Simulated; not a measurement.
# YZnC2N2: a trial structure relaxed, part 4 of 4

Where does this trial cell of YZnC2N2 go when cell and atoms are let free?

DFT PBE, scalar-relativistic, plane waves, PAW. The steps go on from the part before.

## (7) Relaxation on the finer mesh

The end of the coarse run is made exact in the group found at a tolerance of 0.06 Å and reduced to its primitive cell.

The input, input.yaml:

```yaml
crystal:
  lattice:
    - [3.1350652449, -1.6999914468, 0.0]
    - [3.1350652449, 1.6999914468, 0.0]
    - [-0.0651076119, 0.0, 9.4633582285]
  atoms:
    - { symbol: "Y", position: [0.5, 0.5, 0.5] }
    - { symbol: Zn, position: [0.0, 0.0, 0.0] }
    - { symbol: C, position: [0.999988581, 0.999988581, 0.1945667093] }
    - { symbol: C, position: [1.1419e-05, 1.1419e-05, 0.8054332907] }
    - { symbol: "N", position: [0.0003686991, 0.0003686991, 0.3216767191] }
    - { symbol: "N", position: [0.9996313009, 0.9996313009, 0.6783232809] }
basis:
  ecutwfc: 420
kpoints:
  mp_grid: { grid: [12, 12, 4] }
hamiltonian:
  xc: pbe
scf:
  occupations: { method: gaussian, width: 0.1 }
output:
  forces: true
  stress: true
  eigenvalues: true
  write_density: true
  write_potential: true
  elf: true
  volumetric_format: npy
relax:
  adjacent_minimum: "off"
  f_tol: 0.01
  max_steps: 80
  cell: { stress_tol: 0.05 }
```

Launch:

```console
$ dft run input.yaml --threads 1 --pin off --max-ram 2560MiB --backend cpu --events-out ev --progress --plain --runs-dir out
```

Standard output:

```text
Warning: RAYON_NUM_THREADS=1 ignored (pool sized by the plan → 1); use --threads N
Engine: dft, x86_64-unknown-linux-gnu
Pseudopotentials: kind: paw
Pseudopotential: Y, paw, valence charge 11, recommended cutoff 420 eV (normal), Y.paw
Pseudopotential: Zn, paw, valence charge 12, recommended cutoff 420 eV (normal), Zn.paw
Pseudopotential: C, paw, valence charge 4, recommended cutoff 420 eV (normal), C.paw
Pseudopotential: N, paw, valence charge 5, recommended cutoff 420 eV (normal), N.paw
Functional definition: PBE
  parameter kappa = 0.804
  parameter beta = 0.06672455060314922
  exchange = pbe_x(kappa = kappa, mu = beta*pi^2/3)
  correlation = pbe_c(beta = beta)
Crystal: 6 atoms, lattice volume = 100.872 Å³
Basis set: ecut = 420 eV, 1939 PW (Γ), exchange–correlation on 48×48×128 points (8 copies of the dense FFT grid, shifted against one another)
Bands: 27, of which v1, the nominal top of the filled ones, is band 21 counted from 1 (20 counted from 0)
Symmetry: 4 space group operations
Space group: C2/m (ITA 12), of the structure as read, at distance tolerance 4.7e-5 Å
k-points: 164 of 576
Non-local potential: Y, projectors of the file, l = 0: 3, l = 1: 2, l = 2: 2, l = 3: 1
Non-local potential: Zn, projectors of the file, l = 0: 2, l = 1: 2, l = 2: 3, l = 3: 1
Non-local potential: C, projectors of the file, l = 0: 2, l = 1: 2, l = 2: 1
Non-local potential: N, projectors of the file, l = 0: 2, l = 1: 2, l = 2: 1
PAW form: soft (Blöchl's): semilocal exchange-correlation on the pseudo side does not see the compensation charge
PAW one-centre angular grid: Y, 590 points (default); XC on 64 Gauss nodes
PAW one-centre angular grid: Zn, 590 points (default); XC on 64 Gauss nodes
PAW one-centre angular grid: C, 110 points (default); XC on 64 Gauss nodes
PAW one-centre angular grid: N, 110 points (default); XC on 64 Gauss nodes
Initial density: superposition of atomic densities (neutral atoms: chi_scale 0, normalization atom), corrected by the library's trained network
Initial wavefunctions: pseudopotential atomic-orbital guess
Functional: x = pbe(κ = 0.804, μ = 0.2195149727645171), c = pbe(β = 0.06672455060314922)
SCF iter   1: F=—  HF=-8436.838061 eV  |F-HF|=—  |Δ(HF+E_count)|=         —  Δρ=1.27e-2  dr2=7.21e-1  ethr=1.77e-3  ⟨swp⟩=5.9  Hψ=20318  notcnv=0
preconditioner: auto → LDOS  [metal: Δε(μ)=0.007 eV  Ē_g=10.590 eV  σ=0.100 eV  W_gap=0.04  n_scr=24 (ndim 8)  ℏωp=21.2 eV  f_vac=0.017  D(μ)=1.42/eV (n_scr^D=4)  β→1.0]
SCF iter   2: F=—  HF=-8436.741237 eV  |F-HF|=—  |Δ(HF+E_count)|=   9.68e-2  Δρ=8.21e-3  dr2=6.27e-2  ethr=1.76e-3  ⟨swp⟩=2.5  Hψ=8209  notcnv=0  defer=277
SCF iter   3: F=—  HF=-8436.737607 eV  |F-HF|=—  |Δ(HF+E_count)|=   3.63e-3  Δρ=6.49e-3  dr2=4.46e-2  ethr=1.53e-4  ⟨swp⟩=2.0  Hψ=7724  notcnv=0  defer=278
SCF iter   4: F=—  HF=-8436.728544 eV  |F-HF|=—  |Δ(HF+E_count)|=   9.06e-3  Δρ=1.26e-3  dr2=1.63e-3  ethr=1.09e-4  ⟨swp⟩=2.2  Hψ=7247  notcnv=0  defer=277
SCF iter   5: F=—  HF=-8436.728515 eV  |F-HF|=—  |Δ(HF+E_count)|=   2.89e-5  Δρ=9.20e-4  dr2=5.22e-4  ethr=3.98e-6  ⟨swp⟩=2.0  Hψ=7038  notcnv=0  defer=276
SCF iter   6: F=—  HF=-8436.728316 eV  |F-HF|=—  |Δ(HF+E_count)|=   1.99e-4  Δρ=9.94e-5  dr2=8.76e-6  ethr=1.27e-6  ⟨swp⟩=2.0  Hψ=6520  notcnv=0  defer=276
SCF iter   7: F=—  HF=-8436.728557 eV  |F-HF|=—  |Δ(HF+E_count)|=   2.41e-4  Δρ=3.00e-5  dr2=1.25e-6  ethr=2.14e-8  ⟨swp⟩=2.1  Hψ=6692  notcnv=0  defer=276
SCF iter   8: F=—  HF=-8436.728557 eV  |F-HF|=—  |Δ(HF+E_count)|=   1.45e-7  Δρ=9.73e-6  dr2=1.26e-7  ethr=3.06e-9  ⟨swp⟩=2.0  Hψ=6565  notcnv=0  defer=276
SCF iter   9: F=-8436.728557 eV  HF=-8436.728557 eV  |F-HF|=4.87e-10  |Δ(HF+E_count)|=   6.67e-9  Δρ=1.39e-6  dr2=1.88e-9  ethr=2.44e-10  ⟨swp⟩=13.3  Hψ=29824  notcnv=0
SCF 1 converged in 9 iterations: F = -8436.728557 eV  dr2 = 1.88e-9
relax step   1: F+E_penalty+E_count = -8436.72855674 eV  Δ(F+E_penalty+E_count) = +0.000e0 eV  max|allowed force component| = 9.187e-2 eV/Å  Δτ_max = 0.0000 Å  P = -0.074 GPa  Ω = 100.872 Å³  (9 SCF iters, dr2 threshold 1.00e-7 eV, accepted)
Crystal: 6 atoms, lattice volume = 101.095 Å³
Basis set: ecut = 420 eV, 1937 PW (Γ), exchange–correlation on 48×48×128 points (8 copies of the dense FFT grid, shifted against one another)
Initial density: handed on by an earlier stage of this run
Initial wavefunctions: those handed on with the density
iter 1 solved again at ethr=1.90e-6 eV; its pass at ethr=3.10e-3 eV (dr2=7.77e-4 eV) is discarded
SCF iter   1: F=—  HF=-8436.728659 eV  |F-HF|=—  |Δ(HF+E_count)|=         —  Δρ=8.32e-4  dr2=7.28e-4  ethr=1.90e-6  ⟨swp⟩=2.1  Hψ=23725  notcnv=0
preconditioner: auto → LDOS  [metal: Δε(μ)=0.022 eV  Ē_g=10.382 eV  σ=0.100 eV  W_gap=0.12  n_scr=24 (ndim 8)  ℏωp=21.2 eV  f_vac=0.014  D(μ)=1.35/eV (n_scr^D=4)  β→1.0]
SCF iter   2: F=—  HF=-8436.728602 eV  |F-HF|=—  |Δ(HF+E_count)|=   5.69e-5  Δρ=1.46e-4  dr2=4.20e-5  ethr=1.78e-6  ⟨swp⟩=2.0  Hψ=6930  notcnv=0
SCF iter   3: F=—  HF=-8436.728854 eV  |F-HF|=—  |Δ(HF+E_count)|=   2.52e-4  Δρ=1.07e-4  dr2=7.67e-6  ethr=1.02e-7  ⟨swp⟩=2.0  Hψ=6649  notcnv=0
SCF iter   4: F=—  HF=-8436.728851 eV  |F-HF|=—  |Δ(HF+E_count)|=   2.53e-6  Δρ=5.24e-5  dr2=2.15e-6  ethr=1.87e-8  ⟨swp⟩=2.0  Hψ=6653  notcnv=0
SCF iter   5: F=-8436.728851 eV  HF=-8436.728851 eV  |F-HF|=1.58e-7  |Δ(HF+E_count)|=   5.72e-7  Δρ=1.41e-5  dr2=1.69e-7  ethr=1.29e-9  ⟨swp⟩=7.9  Hψ=29911  notcnv=0
SCF 2 converged in 5 iterations: F = -8436.728851 eV  dr2 = 1.69e-7
relax step   2: F+E_penalty+E_count = -8436.72885075 eV  Δ(F+E_penalty+E_count) = -2.940e-4 eV  max|allowed force component| = 4.904e-2 eV/Å  Δτ_max = 0.0044 Å  P = -0.023 GPa  Ω = 101.095 Å³  energy of the carried Pulay correction = -4.187e-4 eV  (5 SCF iters, dr2 threshold 5.28e-7 eV, accepted)
Crystal: 6 atoms, lattice volume = 101.126 Å³
iter 1 solved again at ethr=1.75e-7 eV; its pass at ethr=3.10e-3 eV (dr2=7.17e-5 eV) is discarded
SCF iter   1: F=—  HF=-8436.728593 eV  |F-HF|=—  |Δ(HF+E_count)|=         —  Δρ=2.88e-4  dr2=6.83e-5  ethr=1.75e-7  ⟨swp⟩=2.0  Hψ=23238  notcnv=0
preconditioner: auto → LDOS  [metal: Δε(μ)=0.019 eV  Ē_g=10.387 eV  σ=0.100 eV  W_gap=0.10  n_scr=24 (ndim 8)  ℏωp=21.2 eV  f_vac=0.014  D(μ)=1.34/eV (n_scr^D=4)  β→1.0]
SCF iter   2: F=—  HF=-8436.728846 eV  |F-HF|=—  |Δ(HF+E_count)|=   2.53e-4  Δρ=8.39e-5  dr2=8.13e-6  ethr=1.67e-7  ⟨swp⟩=2.0  Hψ=7106  notcnv=0
SCF iter   3: F=—  HF=-8436.728844 eV  |F-HF|=—  |Δ(HF+E_count)|=   2.06e-6  Δρ=3.03e-5  dr2=6.10e-7  ethr=1.98e-8  ⟨swp⟩=2.0  Hψ=7110  notcnv=0
SCF iter   4: F=—  HF=-8436.728844 eV  |F-HF|=—  |Δ(HF+E_count)|=   6.15e-8  Δρ=2.68e-5  dr2=4.78e-7  ethr=3.67e-10  ⟨swp⟩=10.8  Hψ=37792  notcnv=0
SCF iter   5: F=-8436.728843 eV  HF=-8436.728843 eV  |F-HF|=3.91e-8  |Δ(HF+E_count)|=   1.80e-7  Δρ=6.32e-6  dr2=3.11e-8  ethr=3.67e-10  ⟨swp⟩=7.1  Hψ=28399  notcnv=0
SCF 3 converged in 5 iterations: F = -8436.728843 eV  dr2 = 3.11e-8
relax step   3: F+E_penalty+E_count = -8436.72884331 eV  Δ(F+E_penalty+E_count) = +7.440e-6 eV  max|allowed force component| = 6.825e-3 eV/Å  Δτ_max = 0.0018 Å  P = +0.016 GPa  Ω = 101.126 Å³  energy of the carried Pulay correction = -4.761e-4 eV  (5 SCF iters, dr2 threshold 1.50e-7 eV, accepted)
[... 9 lines left out ...]
relax step   4: F+E_penalty+E_count = -8436.72888042 eV  Δ(F+E_penalty+E_count) = -3.710e-5 eV  max|allowed force component| = 1.967e-3 eV/Å  Δτ_max = 0.0003 Å  P = +0.007 GPa  Ω = 101.110 Å³  energy of the carried Pulay correction = -4.460e-4 eV  (5 SCF iters, dr2 threshold 9.18e-9 eV, accepted)
[... 10 lines left out ...]
relax step   5: F+E_penalty+E_count = -8436.72939351 eV  Δ(F+E_penalty+E_count) = -5.131e-4 eV  max|allowed force component| = 1.828e-3 eV/Å  Δτ_max = 0.0000 Å  P = +0.014 GPa  Ω = 101.110 Å³  stress off target by 5.43e-2 GPa  SCF on the basis re-selected at this cell (its energy is not comparable with the rows above)  (6 SCF iters)
[... 12 lines left out ...]
relax step   6: F+E_penalty+E_count = -8436.72910467 eV  Δ(F+E_penalty+E_count) = +2.888e-4 eV  max|allowed force component| = 5.937e-3 eV/Å  Δτ_max = 0.0006 Å  P = -0.023 GPa  Ω = 101.267 Å³  energy of the carried Pulay correction = -3.186e-4 eV  (6 SCF iters, dr2 threshold 7.38e-9 eV, accepted)
[... 9 lines left out ...]
relax step   7: F+E_penalty+E_count = -8436.72916746 eV  Δ(F+E_penalty+E_count) = -6.279e-5 eV  max|allowed force component| = 1.647e-3 eV/Å  Δτ_max = 0.0003 Å  P = -0.001 GPa  Ω = 101.236 Å³  energy of the carried Pulay correction = -2.602e-4 eV  (5 SCF iters, dr2 threshold 6.78e-9 eV, accepted)
iter 1 solved again at ethr=2.62e-7 eV; its pass at ethr=3.10e-3 eV (dr2=1.07e-4 eV) is discarded
SCF iter   1: F=—  HF=-8436.729103 eV  |F-HF|=—  |Δ(HF+E_count)|=         —  Δρ=5.31e-5  dr2=8.38e-8  ethr=2.62e-7  ⟨swp⟩=3.1  Hψ=32594  notcnv=0
eigensolver tolerance schedule: the retry pair's looser diagonalisation over-reported the residual by 1278.72 of it (diagonalisation noise at 0.12 of the residual, at the tolerance the schedule requests for it); recorded, not acted on — ethr = c·dr2/N_el stays at c = 1.0e-1
SCF iter   2: F=—  HF=-8436.729432 eV  |F-HF|=—  |Δ(HF+E_count)|=   3.29e-4  Δρ=8.36e-6  dr2=3.86e-8  ethr=2.04e-10  ⟨swp⟩=3.0  Hψ=9559  notcnv=0
SCF iter   3: F=—  HF=-8436.729432 eV  |F-HF|=—  |Δ(HF+E_count)|=   1.20e-7  Δρ=5.82e-6  dr2=1.57e-8  ethr=9.40e-11  ⟨swp⟩=2.0  Hψ=6750  notcnv=0
SCF iter   4: F=—  HF=-8436.729432 eV  |F-HF|=—  |Δ(HF+E_count)|=   8.21e-8  Δρ=2.33e-6  dr2=1.62e-9  ethr=3.83e-11  ⟨swp⟩=2.0  Hψ=6447  notcnv=0
SCF iter   5: F=—  HF=-8436.729432 eV  |F-HF|=—  |Δ(HF+E_count)|=   3.16e-8  Δρ=8.00e-7  dr2=4.50e-10  ethr=3.94e-12  ⟨swp⟩=2.0  Hψ=6636  notcnv=0
SCF iter   6: F=-8436.729432 eV  HF=-8436.729432 eV  |F-HF|=1.89e-10  |Δ(HF+E_count)|=   2.16e-9  Δρ=1.28e-7  dr2=5.60e-12  ethr=1.00e-12  ⟨swp⟩=5.0  Hψ=23307  notcnv=0
SCF 8 converged in 6 iterations: F = -8436.729432 eV  dr2 = 5.60e-12
relax step   8: F+E_penalty+E_count = -8436.72943234 eV  Δ(F+E_penalty+E_count) = -2.649e-4 eV  max|allowed force component| = 1.594e-3 eV/Å  Δτ_max = 0.0000 Å  P = +0.000 GPa  Ω = 101.236 Å³  stress off target by 1.04e-2 GPa  SCF on the basis re-selected at this cell (its energy is not comparable with the rows above)  (6 SCF iters)
basis re-selected at this cell: Δ(F+E_penalty+E_count) = -2.649e-4 eV, ΔP = +0.002 GPa vs the last step (what re-selecting the basis moved, of the pressure what is left beyond the Pulay correction that the steps carried, after the strain that the cell walked since its last selection, with what the two solves' SCF thresholds leave and, on support functions, any second-order correction that the steps lacked; it is no measure of the basis error at this ecutwfc). This SCF's stress stands 1.04e-2 GPa from its target on what of the cell is left free (relax.cell.stress_tol is 5.00e-2 GPa) and its largest allowed force component is 1.59e-3 eV/Å (relax.f_tol is 1.00e-2 eV/Å): within both
SCF converged after 6 iterations
Free energy (F): -8436.729432 eV
Harris-Foulkes:  -8436.729432 eV  (|F-HF|=1.89e-10)
Internal energy: -8436.722722 eV  (E = F + TS)
E sigma→0 (E₀):  -8436.726077 eV
Entropy (-TS):   -0.006710 eV (-1.118 meV/atom)
Fermi energy:    6.883025 eV
--- Per-component energies (eV) ---
  E_band       = -219.291883
  E_kinetic    = 865.768323
  E_local      = -3512.241522  (includes V_loc(G=0)·N_el)
  E_nonlocal   = 807.980371
  E_hartree    = 1313.586364
  E_xc         = -521.924620
  E_vxc        = -515.827477  (∫ρ·V_xc dr)
  E_paw        = -5100.697023  (= ΣΔE_a)
  E_vpaw       = -492.144232  (= ΣTr[D̂ρ^β])
  E_aug_tail   = -0.000119  (compensation charges beyond the density's cutoff)
  E_ewald      = -2289.194495
  E_smearing   = -0.006710  (= −TS)
  E_closure    = 0.000000  (closes the sum)
  Σ components = -8436.729432   (vs F -8436.729432, Δ=0.00e0)
--- Forces (eV/Å), atoms counted from 1 ---
  atom   1  Y      0.00000000     0.00000000     0.00000000
  atom   2  Zn     0.00000000     0.00000000     0.00000000
  atom   3  C      0.00135671     0.00000000    -0.00159422
  atom   4  C     -0.00135671     0.00000000     0.00159422
  atom   5  N     -0.00060633     0.00000000    -0.00003521
  atom   6  N      0.00060633     0.00000000     0.00003521
  max |Σ_I F_I| component: 3.25e-19 eV/Å
--- Stress (GPa, compression-positive) ---
        0.003142       0.000000       0.006192
        0.000000       0.005367       0.000000
        0.006193       0.000000      -0.007621
  P = ⅓ Tr σ = 0.0003 GPa (0.003 kbar)
--- Band table (eV; the first three rows and the last of 164) ---
  k-point 0: bands = ["-36.3273", "-16.6829", "-16.1115", "-15.9920", "-12.8014", "-12.5141", "-4.3042", "-2.1690", "-2.0085", "-1.4904", "-1.4790", "-1.3275", "-1.2714", "-0.4858", "0.5853", "1.3297", "1.6857", "1.7294", "1.8644", "5.5968", "7.7117", "8.4900", "8.5073", "8.9377", "9.0730", "9.3322", "9.4239"]
  k-point 1: bands = ["-36.3273", "-16.6830", "-16.1115", "-15.9920", "-12.7958", "-12.5203", "-4.2360", "-2.6929", "-1.4903", "-1.4772", "-1.4486", "-1.3263", "-1.2714", "-0.4161", "0.3837", "1.2636", "1.7222", "1.7618", "1.8718", "5.6282", "7.7111", "8.2445", "8.5022", "8.9377", "8.9542", "9.6130", "9.6960"]
  k-point 2: bands = ["-36.3273", "-16.6830", "-16.1115", "-15.9920", "-12.7900", "-12.5269", "-4.1527", "-2.9640", "-1.4903", "-1.4755", "-1.3289", "-1.2714", "-1.1521", "-0.1499", "-0.0148", "1.2132", "1.7157", "1.8224", "1.8786", "5.6589", "7.7104", "8.0697", "8.5144", "8.8798", "8.9377", "9.7700", "9.9868"]
  k-point 163: bands = ["-36.2833", "-16.5930", "-16.4467", "-16.1963", "-12.6179", "-12.3923", "-3.8745", "-2.6030", "-1.6775", "-1.5005", "-1.3818", "-1.1743", "-0.7703", "0.0543", "0.3619", "0.5162", "0.9713", "1.0377", "1.6152", "5.1437", "7.1988", "7.5205", "7.6429", "8.5800", "9.6801", "10.8650", "11.0663"]
--- Relaxed structure (6 steps of the walk, 6 accepted, 2 SCFs on fresh bases) ---
  F+E_penalty+E_count = -8436.72943234 eV   max|allowed force component| = 1.594e-3 eV/Å   (the final SCF, on the basis selected at the relaxed cell)
  cell:  # Å, volume = 101.2363 Å³
    - [3.1560695017702103, -1.6919359845159687, 0.007557249017840685]
    - [3.1560695017702103, 1.6919359845159687, 0.007557249017840687]
    - [-0.04273186779471577, 3.221155908162063e-18, 9.479187052367022]
  atoms:
    - { symbol: Y, position: [0.49999999999999994, 0.49999999999999994, 0.5] }
    - { symbol: Zn, position: [5.9026397469222354e-21, 5.9026397469222444e-21, 1.33663177914688e-20] }
    - { symbol: C, position: [0.9998497419734055, 0.9998497419734055, 0.19431587098473105] }
    - { symbol: C, position: [0.00015025802659431823, 0.00015025802659431823, 0.8056841290152692] }
    - { symbol: N, position: [-3.013203606206565e-5, -3.013203606206565e-5, 0.32105960363300867] }
    - { symbol: N, position: [1.0000301320360623, 1.0000301320360623, 0.6789403963669915] }
```

Wall time 2.3 min (1 thread of AMD EPYC 7R13 (Zen 3), shared host); peak memory 0.69 GiB.

Relaxation path:

```csv
step,energy from step 1 (eV/cell),largest force component (eV/Å),pressure (GPa),volume (Å³)
1,0.0000,0.0919,-0.07,100.87
2,-0.0003,0.0490,-0.02,101.10
3,-0.0003,0.0068,0.02,101.13
4,-0.0003,0.0020,0.01,101.11
5,-0.0008,0.0018,0.01,101.11
6,-0.0005,0.0059,-0.02,101.27
7,-0.0006,0.0016,0.00,101.24
8,-0.0009,0.0016,0.00,101.24
```

Step 1 is the start. Steps 5, 8 each repeat the geometry before them on a plane-wave basis chosen anew, so the energy can jump there without any move.

Lengths and angles in the start's conventional setting:

|  | before | after | change |
| --- | --- | --- | --- |
| a (Å) | 6.270 | 6.312 | +0.7 % |
| b (Å) | 3.400 | 3.384 | -0.5 % |
| c (Å) | 9.464 | 9.479 | +0.2 % |
| β (°) | 90.39 | 90.12 | -0.3 % |
| volume (Å³/atom) | 16.81 | 16.87 | +0.4 % |
| shortest distance (Å) | 1.203 | 1.201 | -0.1 % |
| space group (0.01 Å) | C2/m | C2/m | same |

Forces and stress were held to the start's 4 operations: a distortion of lower symmetry was not tested.

Axes a, b and c in the maps are those of this run's conventional cell (a, b, c = 6.312, 3.384, 9.479 Å).

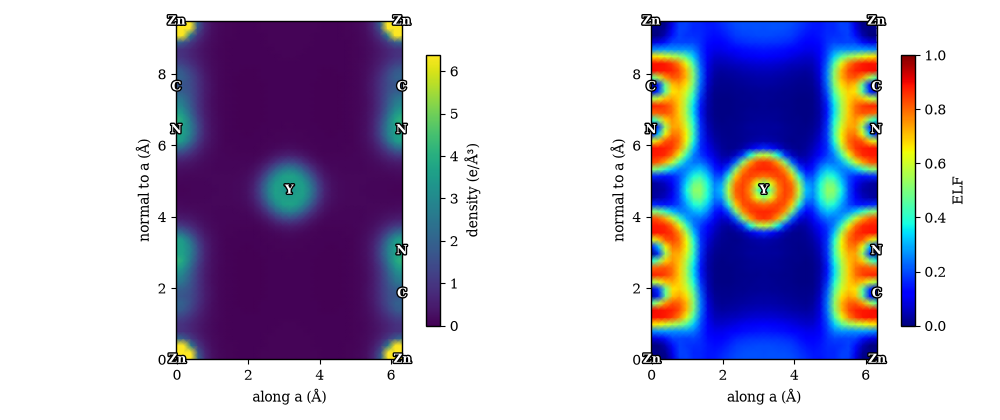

Density (left) and ELF (right) in a lattice plane of the grid's cell (edges 6.31 and 9.48 Å, at 0.000 of the third edge), which holds Y and Zn and C and N. Only atoms in the plane are labelled; the density scale stops at 6.38 e/Å³. Both are smooth fields of the valence electrons: close to the nuclei they are not physical.

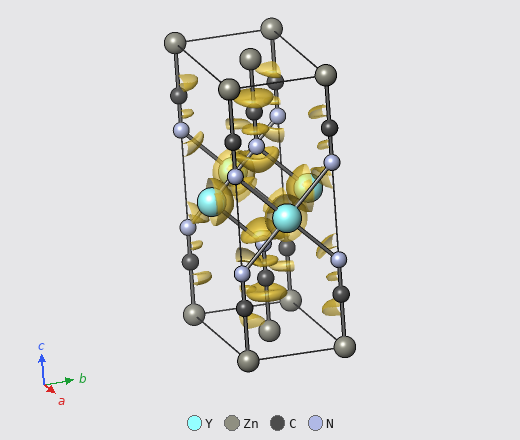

Surface of ELF = 0.83, drawn in one cell.

Maxima of ELF outside the ion cores: 0.90 in the shell around C, 0.5 Å from C; 0.89 beside N, off the lines to its neighbours, 0.5 Å from N; 0.87 on the C–N line, 0.5 Å from C.

## (8) Results

What follows sums up all 4 parts. Changes of volume or cell count from the first structure of part 1.

| quantity | value |
| --- | --- |
| symmetry at the end (tolerance 0.05 Å) | space group Cmmm (No. 65) |
| conventional cell | a = 3.384 Å, b = 6.312 Å, c = 9.479 Å, α = 90.00°, β = 90.00°, γ = 90.00° |
| volume | 16.87 Å³/atom |
| energy over the elements (uncorrected; H, N, O, F and Cl as molecules) | +0.15 eV/atom |
| gap on the mesh | none (metal) |

In words: The symmetry goes from space group P-1 (No. 2) to space group Cmmm (No. 65) (read at 0.05 Å; 0.001 Å gives C2/m (No. 12)), and the volume per atom shrinks by 35.1 % from the first guess. The formation energy is positive, so the separate elements lie lower. No finished test with a distortion of lower symmetry is shown, so the end may be a saddle point. Some metallic runs here have no spin polarisation while others do; where cell and settings agree, the difference is what magnetism gains. Other magnetic orders were not searched.
